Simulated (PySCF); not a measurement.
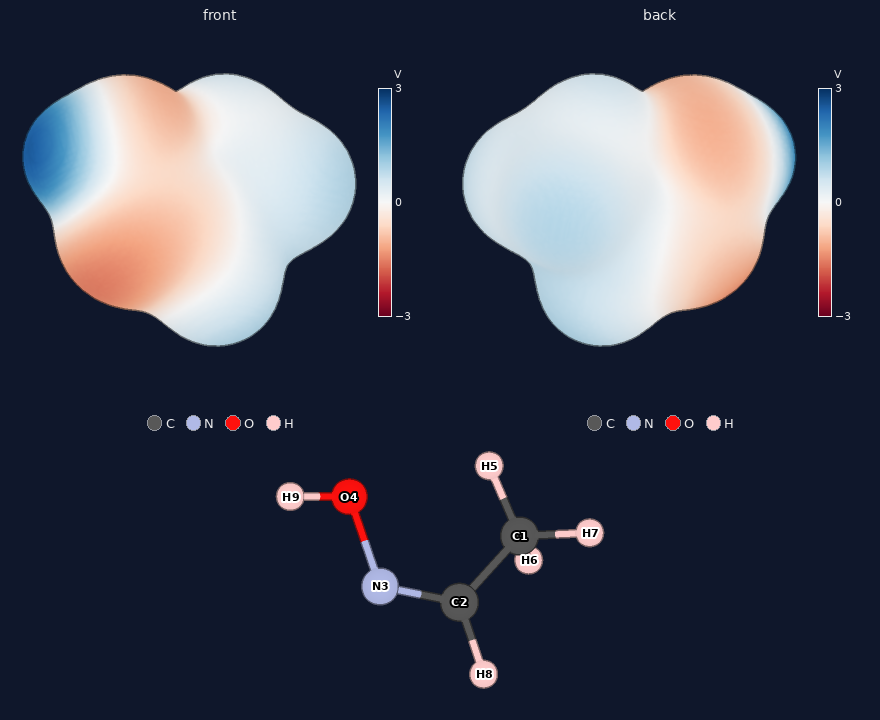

C2H5NO (SMILES C/C=N\O). The molecular electrostatic potential painted on the density surface at 0.002 e/bohr³, seen from the front and from behind; red is negative and blue positive. The bare structure is drawn below in the same view.

Geometry: PBE0-D3(BJ)/def2-SVP.

Method: PySCF, CAM-B3LYP/def2-SVPD, SCF density, gas phase.

```yaml
atoms:
  - { symbol: C, position_ang: [-1.0090, -0.2622, 0.3481] }
  - { symbol: C, position_ang: [-0.0506, 0.7574, -0.1648] }
  - { symbol: N, position_ang: [1.1739, 0.5912, -0.4770] }
  - { symbol: O, position_ang: [1.6130, -0.6965, -0.3035] }
  - { symbol: H, position_ang: [-0.5152, -1.2284, 0.5042] }
  - { symbol: H, position_ang: [-1.8409, -0.3976, -0.3624] }
  - { symbol: H, position_ang: [-1.4538, 0.0752, 1.2977] }
  - { symbol: H, position_ang: [-0.3979, 1.7879, -0.3080] }
  - { symbol: H, position_ang: [2.5364, -0.6453, -0.5699] }
```

Describe the electrostatic potential map.

Answer. The most negative region (about −1.5 V, or −35 kcal/mol for a unit charge) lies over N3, the most positive (about +2.4 V, or +55 kcal/mol for a unit charge) over H9. N3 is a likely acceptor of a hydrogen bond.

What dipole moment does the calculation give?

Answer. Its dipole moment is 0.81 D.

Time and hardware: the TDDFT CAM-B3LYP/def2-SVPD run behind this (9 atoms in its input) needed 9 s of wall time on one thread of Intel Xeon at 2.6 GHz, with a peak memory of 0.56 GiB. The host was shared, so the time is rough.
